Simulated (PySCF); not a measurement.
# Run report: C$_{3}$H$_{12}$Si$_{3}$, NMR shielding calculation

The run: NMR shielding calculation of C$_{3}$H$_{12}$Si$_{3}$. Method and program: GIAO PBE0/pcSseg-1 NMR shielding, non-relativistic, gas phase (PySCF 2.14.0).

The geometry comes from this level: GFN2-xTB. It belongs to a series of runs on one base structure; here: PBE0/pcSseg-1; conv 1e-07; aux def2-qzvpp-jkfit. Figures and captions count atoms from 1; the log counts them from 0 in places.

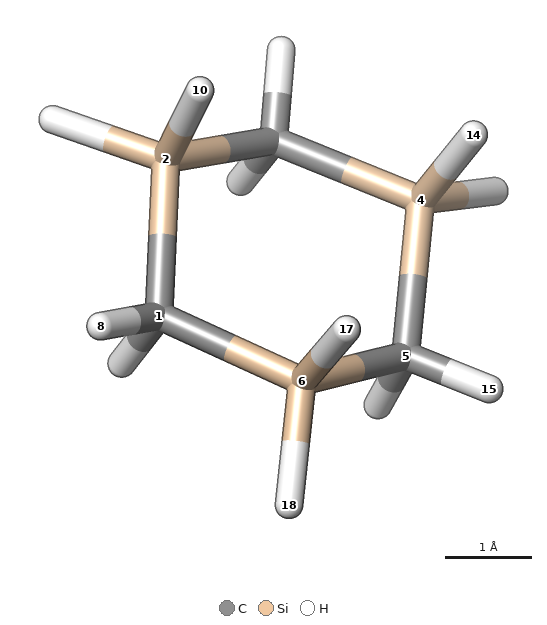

The structure as given in the input (stick view, seen at a tilt; atoms are numbered from 1 in the order of the input). Bond lengths as drawn: C–H 1.09 Å, C–Si 1.90 Å and H–Si 1.47 Å.

## Key numbers

- outcome: converged
- total energy: −989.494234 hartree
- HOMO: −8.20 eV
- LUMO: 0.62 eV
- dipole moment: 0.89 D
- isotropic shielding, C: 195.5 to 195.5 ppm
- isotropic shielding, Si: 392.3 to 392.4 ppm
- isotropic shielding, H: 27.0 to 32.0 ppm
- hardware: 1 CPU thread, shared host
- wall time: 34 s
- peak memory: 0.81 GiB

## Remarks

Settings noted for this run: PBE0/pcSseg-1; conv 1e-07; aux def2-qzvpp-jkfit.

## The input
```
{"job": {"kind": "nmr", "xc": "PBE0", "basis": "pcSseg-1", "pop": true, "scf": {"conv": 1e-07, "aux": "def2-qzvpp-jkfit"}}, "charge": 0, "multiplicity": 1}
C     -0.725809     1.329542    -0.993229
Si     1.073516     1.466687    -0.399456
C      1.778976    -0.282565    -0.170665
Si     0.750633    -1.399129     0.971594
C     -1.038448    -1.443607     0.334270
Si    -1.838223     0.266393     0.120757
H     -0.734795     0.914220    -2.001160
H     -1.152790     2.327475    -1.077923
H      1.874845     2.203131    -1.393566
H      1.127877     2.203860     0.870636
H      1.865911    -0.759087    -1.147434
H      2.793604    -0.210707     0.217511
H      1.312490    -2.762159     0.981455
H      0.782313    -0.874354     2.344047
H     -1.644515    -2.039248     1.014916
H     -1.060995    -1.966482    -0.622253
H     -2.002457     0.911658     1.430679
H     -3.170893     0.120690    -0.491835
```

The first line tells a small driver script what to run in PySCF; the rest is the geometry in Å.

Launched with:
```bash
OMP_NUM_THREADS=1 python <driver script> task.json out
```

## The program's output
```
final grid: 133872 points
cycle   1  E = -989.4257617805  dE =  2.049e-01  |g| = 5.247e-01  |ddm| = 3.775e+00
cycle   2  E = -989.3947232404  dE =  3.104e-02  |g| = 6.113e-01  |ddm| = 9.483e-01
cycle   3  E = -989.4934810154  dE = -9.876e-02  |g| = 4.952e-02  |ddm| = 5.991e-01
cycle   4  E = -989.4941871596  dE = -7.061e-04  |g| = 1.319e-02  |ddm| = 8.281e-02
cycle   5  E = -989.4942325045  dE = -4.534e-05  |g| = 1.684e-03  |ddm| = 1.761e-02
cycle   6  E = -989.4942334944  dE = -9.899e-07  |g| = 4.550e-04  |ddm| = 3.376e-03
cycle   7  E = -989.4942335588  dE = -6.440e-08  |g| = 7.127e-05  |ddm| = 7.687e-04
converged SCF energy = -989.4942335588

GIAO shielding tensors (ppm)
atom      isotropic    diamagn.    paramagn.     s11        s22        s33       span
  0 C      195.508     257.872     -62.364    186.730    192.297    207.498     20.768
  1 Si     392.404     880.301    -487.897    363.709    383.487    430.015     66.307
  2 C      195.470     257.862     -62.392    186.751    192.261    207.398     20.647
  3 Si     392.344     880.311    -487.966    363.803    383.723    429.507     65.705
  4 C      195.452     257.869     -62.417    186.755    192.231    207.371     20.616
  5 Si     392.418     880.307    -487.890    363.663    383.643    429.946     66.283
  6 H       31.892      32.489      -0.597     28.097     28.668     38.912     10.815
  7 H       31.993      30.088       1.905     26.560     28.284     41.136     14.575
  8 H       26.999      28.883      -1.884     22.884     24.902     33.211     10.328
  9 H       27.332      29.644      -2.313     24.405     25.211     32.380      7.975
 10 H       31.891      32.487      -0.597     28.096     28.668     38.908     10.812
 11 H       31.994      30.094       1.900     26.560     28.292     41.131     14.571
 12 H       26.993      28.881      -1.888     22.879     24.894     33.206     10.328
 13 H       27.330      29.651      -2.322     24.409     25.209     32.371      7.962
 14 H       31.994      30.100       1.894     26.562     28.296     41.123     14.561
 15 H       31.887      32.482      -0.595     28.086     28.669     38.905     10.819
 16 H       27.333      29.648      -2.315     24.403     25.214     32.382      7.979
 17 H       27.000      28.886      -1.886     22.883     24.904     33.213     10.330
```

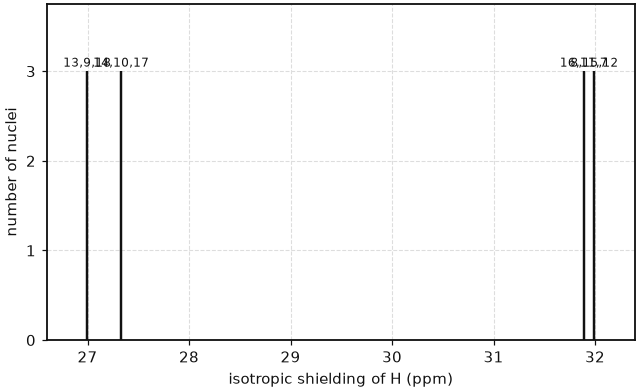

Isotropic shieldings of the hydrogen nuclei in this fixed geometry, labelled by atom number; shielding grows to the right, so chemical shift grows to the left. The least shielded is H13 (27.0 ppm), the most shielded H12 (32.0 ppm).

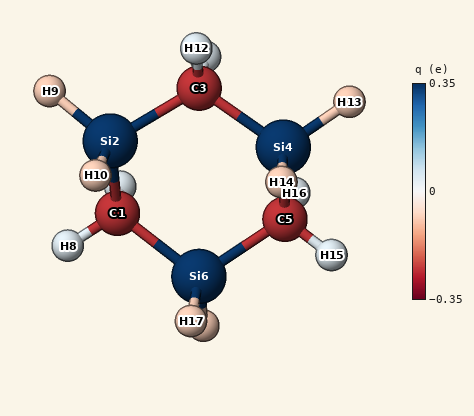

Hirshfeld charges, as the colour of each atom (ball-and-stick view, seen at a tilt; atoms are numbered from 1 in the order of the input). By element: C −0.25, Si +0.34 and H −0.09 to +0.04 e.

Hardware used: one thread of Arm Neoverse N1. The machine was shared with other jobs.
